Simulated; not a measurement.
# LiTlS2: single-point calculation

- system: LiTlS2 (P-4m2, 4 atoms in the cell)
- method: DFT, PBE, plane waves, PAW, no spin polarisation

The structure was built on a prototype by a generator; it need not be a known phase. Some settings of this run were made unusual or wrong on purpose. The geometry comes from this level: r2SCAN. Figures and captions count atoms from 1; the log counts them from 0 in places.

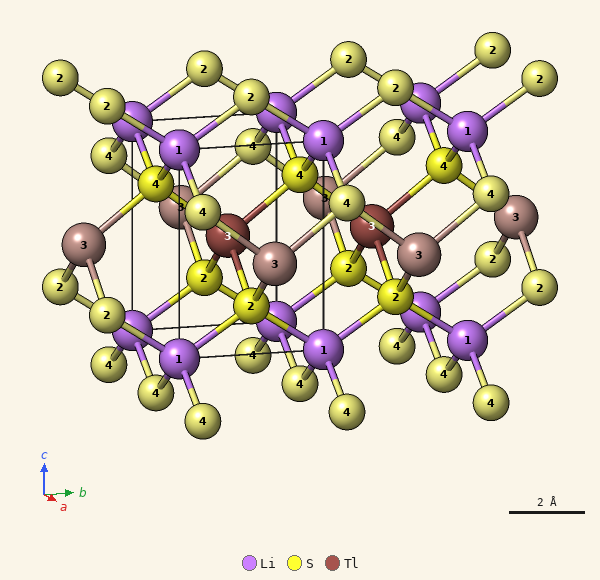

The structure (ball-and-stick view of the cell of the calculation, repeated 1 × 2 × 1, seen slightly off an axis; neighbours outside the cell are drawn fainter; atoms are numbered from 1 in the order of the input). An atom can appear more than once, as a periodic image. Near neighbours in the periodic cell (some may lie outside the picture): Li has 4 S at 2.42 Å; S has 2 Li at 2.42 Å and 2 Tl at 2.55 Å; Tl has 4 S at 2.55 Å.

## Input
```yaml
crystal:
  lattice:
    - [4.0667718546, 0.0, 0.0]
    - [0.0, 4.0667718546, 0.0]
    - [0.0, 0.0, 5.718777811]
  atoms:
    - { symbol: Li, position: [0.0, 0.0, 0.0] }
    - { symbol: S, position: [0.0, 0.5, 0.2309016903] }
    - { symbol: Tl, position: [0.5, 0.5, 0.5] }
    - { symbol: S, position: [0.5, 0.0, 0.7690983097] }
kpoints:
  mp_grid: { grid: [1, 1, 1] }
hamiltonian:
  xc: pbe
scf:
  occupations: { method: fixed }
output:
  optics:
    e_range: [0, 10]
    de: 0.2
    sigma: 0.03
    scissors: 0
    scheme: gaussian
    bands: { spectra_wanted_up_to: 10 }
```

Run on 4 threads of Arm Neoverse V2, 24 GiB of memory available, shared host.

Launched with:
```bash
dft run input.yaml --threads 4 --pin off --max-ram 3686MiB --backend cpu --events-out ev --progress --plain --runs-dir out
```

## Output
```
Engine: dft, aarch64-unknown-linux-gnu
Pseudopotentials: kind: paw
Pseudopotential: Li, paw, valence charge 3, recommended cutoff 420 eV (normal), Li.paw
Pseudopotential: S, paw, valence charge 6, recommended cutoff 420 eV (normal), S.paw
Pseudopotential: Tl, paw, valence charge 13, recommended cutoff 420 eV (normal), Tl.paw
Functional definition: PBE
  parameter kappa = 0.804
  parameter beta = 0.06672455060314922
  exchange = pbe_x(kappa = kappa, mu = beta*pi^2/3)
  correlation = pbe_c(beta = beta)
Crystal: 4 atoms, lattice volume = 94.581 Å³
Basis set: ecut = 420 eV, 1875 PW (Γ)
Bands: 18, of which v1, the nominal top of the filled ones, is band 14 counted from 1 (13 counted from 0)
Symmetry: 8 space group operations
Space group: P-4m2 (ITA 115), of the structure as read, at distance tolerance 4.6e-5 Å
k-points: 1
Non-local potential: Li, projectors of the file, l = 0: 3, l = 1: 2, l = 2: 1
Non-local potential: S, projectors of the file, l = 0: 2, l = 1: 2, l = 2: 2
Non-local potential: Tl, projectors of the file, l = 0: 2, l = 1: 2, l = 2: 2, l = 3: 1
PAW form: soft (Blöchl's): semilocal exchange-correlation on the pseudo side does not see the compensation charge
PAW one-centre angular grid: Li, 110 points (default); XC on 64 Gauss nodes
PAW one-centre angular grid: S, 110 points (default); XC on 64 Gauss nodes
PAW one-centre angular grid: Tl, 590 points (default); XC on 64 Gauss nodes
Initial density: superposition of atomic densities (neutral atoms: chi_scale 0, normalization atom), corrected by the library's trained network
Initial wavefunctions: pseudopotential atomic-orbital guess
Functional: x = pbe(κ = 0.804, μ = 0.2195149727645171), c = pbe(β = 0.06672455060314922)
SCF iter   1: F=—  HF=-13448.818325 eV  |F-HF|=—  |Δ(HF+E_count)|=         —  Δρ=3.33e-2  dr2=1.56e0  ethr=1.77e-3  ⟨swp⟩=5.0  Hψ=87  notcnv=0  defer=2
preconditioner: auto → Resta (q_TF=auto, 2.227 Å⁻¹)  ε∞=4.3  [insulator: Δε(μ)=0.926 eV  Ē_g=10.684 eV  n_scr=20 (ndim 8)  ℏωp=19.5 eV  f_vac=0.021  ε∞_Penn≈4.3]
SCF iter   2: F=—  HF=-13448.421219 eV  |F-HF|=—  |Δ(HF+E_count)|=   3.97e-1  Δρ=1.47e-2  dr2=2.61e-1  ethr=1.77e-3  ⟨swp⟩=3.0  Hψ=41  notcnv=0  defer=2
SCF iter   3: F=—  HF=-13448.390102 eV  |F-HF|=—  |Δ(HF+E_count)|=   3.11e-2  Δρ=3.87e-3  dr2=1.76e-2  ethr=9.31e-4  ⟨swp⟩=2.0  Hψ=26  notcnv=0  defer=2
SCF iter   4: F=—  HF=-13448.398610 eV  |F-HF|=—  |Δ(HF+E_count)|=   8.51e-3  Δρ=8.73e-4  dr2=1.03e-3  ethr=6.30e-5  ⟨swp⟩=2.0  Hψ=25  notcnv=0  defer=2
SCF iter   5: F=—  HF=-13448.399343 eV  |F-HF|=—  |Δ(HF+E_count)|=   7.33e-4  Δρ=2.14e-4  dr2=4.39e-5  ethr=3.68e-6  ⟨swp⟩=2.0  Hψ=32  notcnv=0  defer=2
SCF iter   6: F=—  HF=-13448.399385 eV  |F-HF|=—  |Δ(HF+E_count)|=   4.21e-5  Δρ=3.59e-5  dr2=1.81e-6  ethr=1.57e-7  ⟨swp⟩=2.0  Hψ=33  notcnv=0  defer=2
SCF iter   7: F=—  HF=-13448.399407 eV  |F-HF|=—  |Δ(HF+E_count)|=   2.24e-5  Δρ=9.05e-6  dr2=1.18e-7  ethr=6.46e-9  ⟨swp⟩=2.0  Hψ=28  notcnv=0
SCF iter   8: F=—  HF=-13448.399407 eV  |F-HF|=—  |Δ(HF+E_count)|=   6.05e-8  Δρ=2.62e-6  dr2=8.30e-9  ethr=4.23e-10  ⟨swp⟩=2.0  Hψ=30  notcnv=0
SCF iter   9: F=—  HF=-13448.399407 eV  |F-HF|=—  |Δ(HF+E_count)|=   1.43e-9  Δρ=5.25e-7  dr2=3.27e-10  ethr=2.96e-11  ⟨swp⟩=3.0  Hψ=31  notcnv=0
SCF iter  10: F=—  HF=-13448.399407 eV  |F-HF|=—  |Δ(HF+E_count)|=  1.84e-10  Δρ=8.97e-8  dr2=1.32e-11  ethr=1.17e-12  ⟨swp⟩=2.0  Hψ=30  notcnv=0
SCF iter  11: F=-13448.399407 eV  HF=-13448.399407 eV  |F-HF|=3.64e-12  |Δ(HF+E_count)|=  5.46e-12  Δρ=2.80e-8  dr2=1.36e-12  ethr=1.00e-12  ⟨swp⟩=4.0  Hψ=62  notcnv=0
SCF 1 converged in 11 iterations: F = -13448.399407 eV  dr2 = 1.36e-12
  greatest PAW one-centre occupation: 1.000 electrons in one spin orbital (limit 2), on the Li atom at site 0 (counted from 0), in its partial waves of l = 0
```

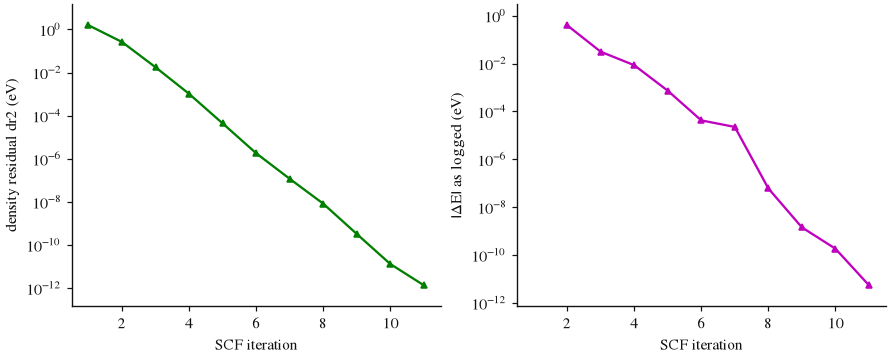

Convergence of the self-consistent field: density residual dr2 and size of the energy change against the SCF iteration. The residual falls at every step.

```
NSCF: frozen V_eff on 1 k-points
Optics k sum: 0 of 1 k-points
Optics k sum: 1 of 1 k-points
Optics k sum: 0 of 1 k-points
Optics k sum: 1 of 1 k-points
Optics k sum: 0 of 1 k-points
Optics k sum: 1 of 1 k-points
WARN: output.optics: on 51 of the rows wanted, those up to 10.000 eV, the energy-loss function is not bounded in the bands left out, and is left empty along some axis. In full: what the bands over the 30 summed would add to eps1, eps2 and the energy-loss function is held between a lower and an upper bound (15 Lanczos steps). eps1, eps2 and their loss function (loss_summed_bands) are given on every row as the summed bands alone make them. Along an axis, on a row where the two bounds hold the loss function to about 1 % of the greater of itself and 0.5 % of |1/eps|, its cell (loss_completed) is given, with the completed eps1 and eps2 that it is formed of (a cell that is left empty reads nan in the table and null in the record). The two bounds hold it so along every axis on no row up to 10.000 eV; on the 51 rows there, the lowest at 0.000 eV, those cells are left empty along some axis; the steps ended with no row wanted left that a further step could bound, as where the summed bands' own error is too great, or, of a sum inside the cells of its k-points, where these part, or are assumed to part, too far in what the bands left out add (a denser output.optics.nscf_kmesh narrows that). The run works to bound the rows up to 10.000 eV and no higher ones: a peak of the loss function over that energy may be left empty with no warning. To have the run work for it, set output.optics.bands.spectra_wanted_up_to to a higher energy. perfect_screening_sum, loss_f_sum_n_eff and, beside carriers, perfect_screening_limit are those of loss_summed_bands: over the bounded function the two sums would run over rows that are not all bounded, and lack what the bands left out lay past the top of the energy grid. Bounded is said of the bands left out alone, which are those that the basis at basis.ecutwfc holds: it says nothing of that cutoff, of the k-point mesh, of what the sum inside its cells errs by (eps2_relative_error), of the factors of all_electron_strengths, nor of how far the SCF is converged. The bands left out are taken at the k-points, and what their mean over the points' cells stands off that by is in neither bound: what is assumed of it, which the test of a row counts in, is 0.47 % of |eps| at the most among the values given; a lone k-point or star has no spread of its own, and two or three are taken to part by no less than one; an output.optics.nscf_kmesh whose points fall into four stars or more gives its own (unshifted, two points a side of a simple cubic cell, which gave two of 64 atoms their empty rows back, and three of a face- or body-centred one)
SCF converged after 11 iterations
Free energy (F): -13448.399407 eV
Harris-Foulkes:  -13448.399407 eV  (|F-HF|=3.64e-12)
Internal energy: -13448.399407 eV  (E = F + TS)
E sigma→0 (E₀):  -13448.399407 eV
Fermi energy:    4.807875 eV
--- Per-component energies (eV) ---
  E_band       = -133.358646
  E_kinetic    = 591.304339
  E_local      = -1654.569889  (includes V_loc(G=0)·N_el)
  E_nonlocal   = 341.509318
  E_hartree    = 614.077172
  E_xc         = -436.602747
  E_vxc        = -332.352511  (∫ρ·V_xc dr)
  E_paw        = -11393.929537  (= ΣΔE_a)
  E_vpaw       = -307.404291  (= ΣTr[D̂ρ^β])
  E_aug_tail   = 0.000054  (compensation charges beyond the density's cutoff)
  E_ewald      = -1510.188116
  E_smearing   = -0.000000  (= −TS)
  E_closure    = 0.000000  (closes the sum)
  Σ components = -13448.399407   (vs F -13448.399407, Δ=0.00e0)
--- Band table (eV) ---
  k-point 0: bands = ["-40.4079", "-7.5432", "-7.4999", "-6.5643", "-6.5643", "-6.4831", "-6.3723", "-5.1693", "-0.1014", "2.9708", "2.9708", "4.4688", "4.8079", "4.8079", "5.3156", "7.9803", "10.2376", "10.6432"]
```

## Outcome

```csv
quantity,value
outcome,converged
space group (tolerance 0.01 Å),P-4m2 (115)
electrons treated,28
free energy,−13448.3994 eV
Fermi energy,4.808 eV
gap on the k-point mesh,0.51 eV
wall time,3 s (CPU time 8.5 s)
peak memory,0.51 GiB
```

## Diagnosis

Some settings of this run were drawn to be unusual or wrong. It converged; results that depend on the unusual settings are not reference values. So coarse a mesh can miss the band edges, so the true gap of this method can be much smaller, or zero.
